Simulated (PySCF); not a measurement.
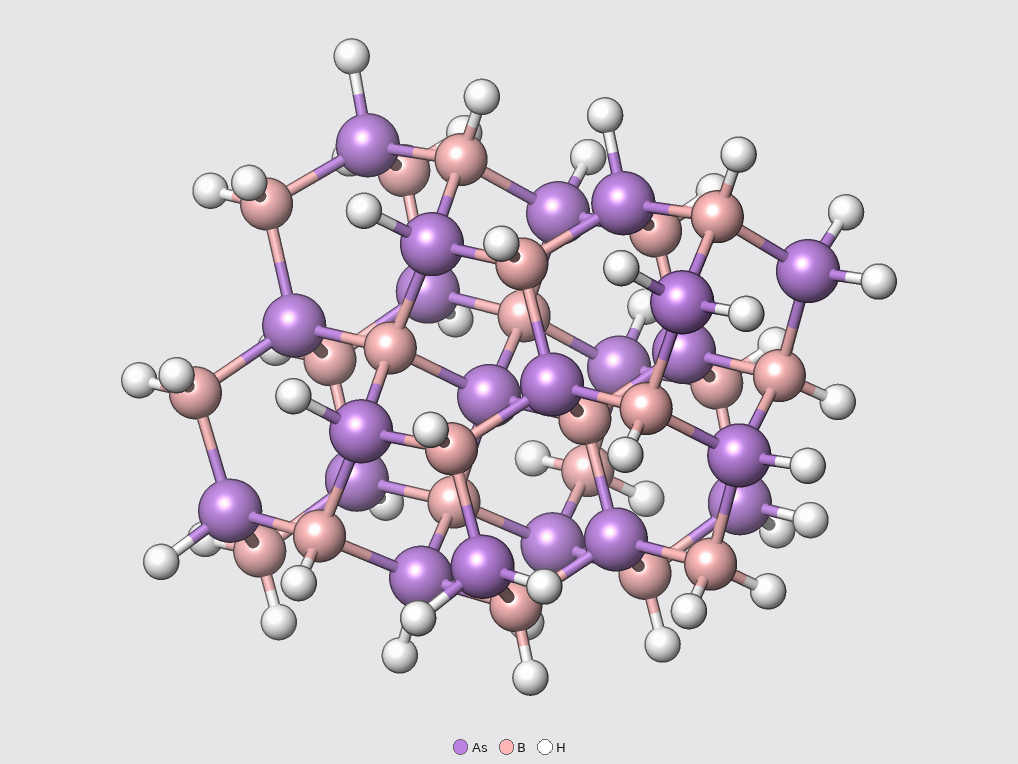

State: charge −1, singlet. Computed geometry: GFN1-xTB optimisation. No frequency run is at hand to confirm it as a minimum. Properties computed with PBE/def2-SVP, gas phase (PySCF 2.14.0).

Question: Estimate the HOMO energy (Kohn–Sham orbital).

Answer: −2.56 eV.

Question: Give the mean static polarisability at this level.

Answer: 844.2 bohr³.

Question: What is the LUMO energy (Kohn–Sham orbital)?

Answer: −0.37 eV.

The geometry is semi-empirical. Around As, B such bond lengths and angles can be off by a tenth of an ångström or more and by several degrees, and values that hang on the shape move with them.

Timing: the TDDFT PBE/def2-SVP run behind this (87 atoms in its input) took 3.4 min on 8 threads of Arm Neoverse V2, with a peak memory of 6.9 GiB. The host was shared with other jobs.
